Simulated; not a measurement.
# C₃HZn (doublet): what the fields show

The calculation's input:

```
crystal:
  periodic: [false, false, false]
  atoms:
    - {symbol: C, position_ang: [-0.275687, -0.287417, 0.564778]}
    - {symbol: C, position_ang: [0.868816, 0.439317, -0.149355]}
    - {symbol: C, position_ang: [-0.097165, 1.060296, 0.578396]}
    - {symbol: Zn, position_ang: [0.983661, -1.641370, -0.439078]}
    - {symbol: H, position_ang: [-0.480314, 2.018153, 0.939169]}
basis:
  gaussian: {orbitals: def2-TZVPD}
total_charge: 0
magnetization: {spin_polarized: true, initial_magnetization: 1}
hamiltonian: {xc: {name: PBE0}}
output: {forces: true, orbitals: {seedname: orbitals}}
```

Launched as:

```sh
dft run input.yaml --threads 1 --pin off --max-ram 2610MiB --events-out events.jsonl --progress --plain --runs-dir runs
```

Geometry: B3LYP-D3(BJ)/def2-SVP.

Computed with isolated molecule in a Gaussian basis; Kohn-Sham density functional theory, functional PBE0.

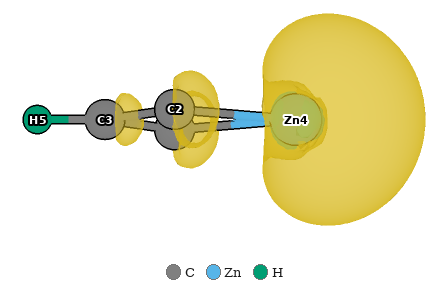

Figure 1. Isosurfaces of the spin density at +0.015 (yellow) and −0.015 e/Å³ (cyan), seen from one side.

Q: Describe the spin distribution.

A: The unpaired spin (1 electron) lies mostly on Zn4 (about 0.9), in electrons by Hirshfeld's partition.

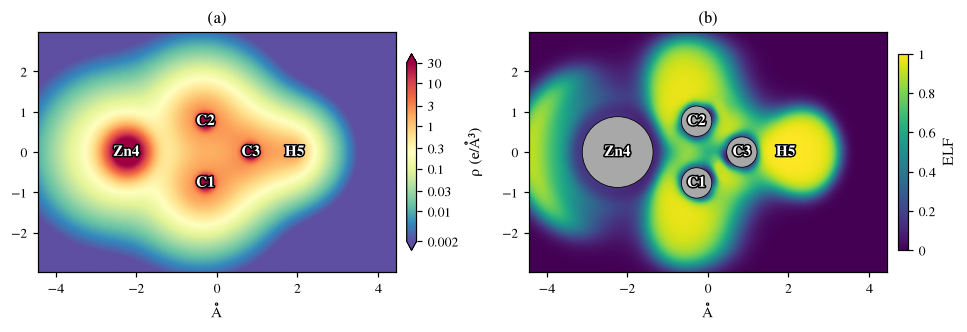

Figure 2. (a) electron density; (b) ELF on the molecular plane. Grey discs cover the atomic cores in the ELF map.

Q: What do the fields say about this system?

A: The section cuts through C, Zn and H sites. C–C (1.36 Å): the density is about 2.1 e/Å³ at the midpoint; the ELF peaks at about 0.85 between the atoms: localised, covalent bonding. C–Zn (2.10 Å): ρ at the midpoint is about 0.51 e/Å³; the ELF peaks at about 0.85 in the valence shell of C, 0.7 Å from its nucleus, and is about 0.25 at the midpoint. C–H (1.09 Å): ρ at the midpoint is about 2 e/Å³; the ELF climbs to about 1 towards the hydrogen, as it does in any bond to H: an ordinary covalent bond to hydrogen. C–C (1.53 Å): ρ is about 1.6 e/Å³ halfway; the ELF peaks at about 0.80 between the atoms (a covalent bond).

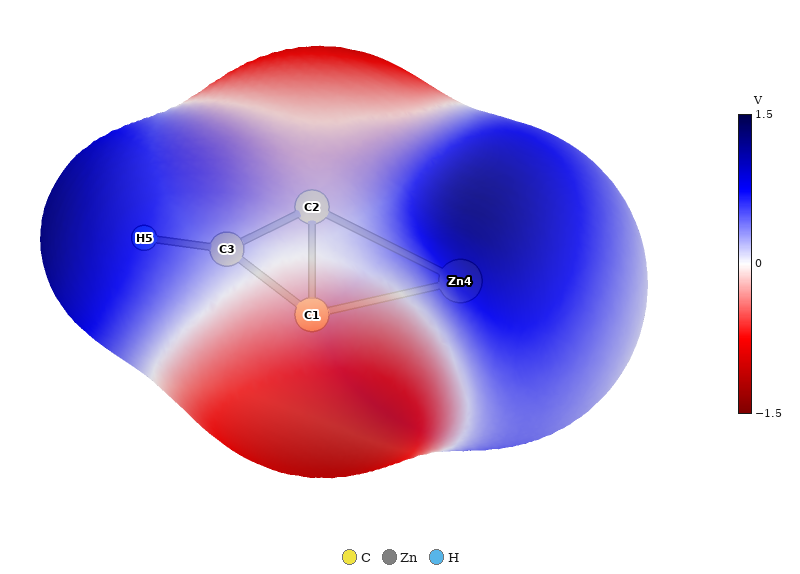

Figure 3. The electrostatic potential painted on the density surface at 0.001 e/bohr³, seen at a tilt; the colour scale runs from red (negative) to blue (positive).

Q: Describe the electrostatic potential map.

A: The most negative region (about −1.2 V) lies over C1 and C2, the most positive (about +1.3 V) over Zn4 and H5.

Q: What dipole moment does the calculation give?

A: Its dipole moment is 0.31 D.

Cost: the run behind this (5 atoms in its input) took 12 s (wall time) on one thread of Arm Neoverse V2. The host was shared with other jobs. The program was a development build.
